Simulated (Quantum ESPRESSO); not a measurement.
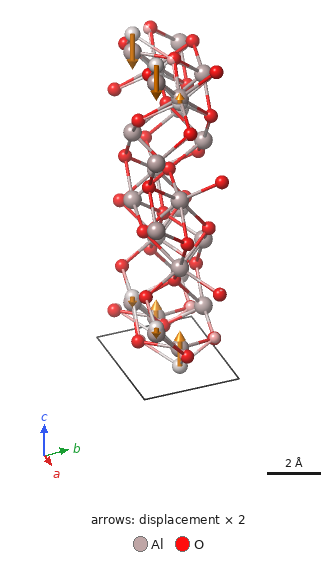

This is a relaxation of a slab of composition Al₂O₃. The starting structure is drawn faded, the final one solid; orange arrows show the displacements, 2 times their true length.

A ball-and-stick model of the 2 × 1 repeat of the cell, outlined in the plane, without the vacuum (origin shifted), seen slightly off an axis.

The run lets the atoms move in a fixed cell.

Method: Quantum ESPRESSO 7.5, Kohn-Sham DFT of a periodic cell, PBEsol, GBRV 1.5 PBEsol.

Input file:
```
&CONTROL
  calculation = 'relax'
  prefix = 'pwscf'
  outdir = './tmp'
  pseudo_dir = './pseudo'
  tprnfor = .true.
  disk_io = 'low'
  nstep = 40
  forc_conv_thr = 0.0004
  etot_conv_thr = 1d-05
/
&SYSTEM
  ibrav = 0
  nat = 30
  ntyp = 2
  ecutwfc = 45
  ecutrho = 360
  nbnd = 91
  occupations = 'smearing'
  smearing = 'fd'
  degauss = 0.00367493
/
&ELECTRONS
  conv_thr = 6d-09
  electron_maxstep = 120
  mixing_beta = 0.5
/
&IONS
  ion_dynamics = 'bfgs'
/
ATOMIC_SPECIES
Al    26.9815 al_pbesol_v1.uspp.F.UPF
O     15.9990 o_pbesol_v1.2.uspp.F.UPF
CELL_PARAMETERS angstrom
   4.7590000000    0.0000000000    0.0000000000
  -2.3795000000    4.1214148966    0.0000000000
   0.0000000000    0.0000000000   23.9910000000
ATOMIC_POSITIONS crystal
Al     0.0000000000    0.0000000000    0.3296962983
Al     0.0000000000    0.0000000000    0.7605528229
Al     0.6666666667    0.3333333333    0.5101945407
Al     0.6666666667    0.3333333333    0.3995563381
Al     0.3333333333    0.6666666667    0.6906927831
Al     0.3333333333    0.6666666667    0.5800545805
Al     0.0000000000    0.0000000000    0.4898054593
Al     0.0000000000    0.0000000000    0.6004436619
Al     0.6666666667    0.3333333333    0.6703037017
Al     0.6666666667    0.3333333333    0.2394471771
Al     0.3333333333    0.6666666667    0.3093072169
Al     0.3333333333    0.6666666667    0.4199454195
O      0.3062400000    0.0000000000    0.2743771970
O      0.0000000000    0.3062400000    0.2743771970
O      0.6937600000    0.6937600000    0.2743771970
O      0.9729066667    0.3333333333    0.4548754394
O      0.6666666667    0.6395733333    0.4548754394
O      0.3604266667    0.0270933333    0.4548754394
O      0.6395733333    0.6666666667    0.6353736818
O      0.3333333333    0.9729066667    0.6353736818
O      0.0270933333    0.3604266667    0.6353736818
O      0.6937600000    0.0000000000    0.5451245606
O      0.0000000000    0.6937600000    0.5451245606
O      0.3062400000    0.3062400000    0.5451245606
O      0.3604266667    0.3333333333    0.7256228030
O      0.6666666667    0.0270933333    0.7256228030
O      0.9729066667    0.6395733333    0.7256228030
O      0.0270933333    0.6666666667    0.3646263182
O      0.3333333333    0.3604266667    0.3646263182
O      0.6395733333    0.9729066667    0.3646263182
K_POINTS automatic
4 4 1 0 0 0
```

Launched with:
```bash
OMP_NUM_THREADS=1 mpirun -n 8 pw.x -in pw.in > pw.out
```

> Which element moves most?

Aluminium: up to 0.70 Å, against 0.09 Å for oxygen.

> Describe the change and its energy.

Over 18 geometry steps the energy falls by 4.663 eV per cell of the calculation. Largest force component: 6.6 eV/Å at the start, 0.0064 eV/Å at the end. The largest moves relative to the layer's centre, 0.70 Å, are those of Al atoms. Largest moves by element: Al 0.70 Å, O 0.09 Å. The lattice vectors keep their values. Near-neighbour distances that change, for instance: Al–O 1.855 → 1.696 Å, Al–O 1.971 → 1.889 Å, Al–O 1.855 → 1.931 Å, Al–O 1.855 → 1.806 Å. Among the angles between lasting bonds that change: O–Al–O 101.2° → 119.6°, Al–O–Al 132.2° → 114.8°, O–Al–O 164.2° → 172.4°.

Time and hardware: the PBEsol relaxation behind this (30 atoms in its input) took 16 min of wall time on 8 MPI ranks of AMD EPYC 7R43 (Zen 3). The host was shared with other jobs.
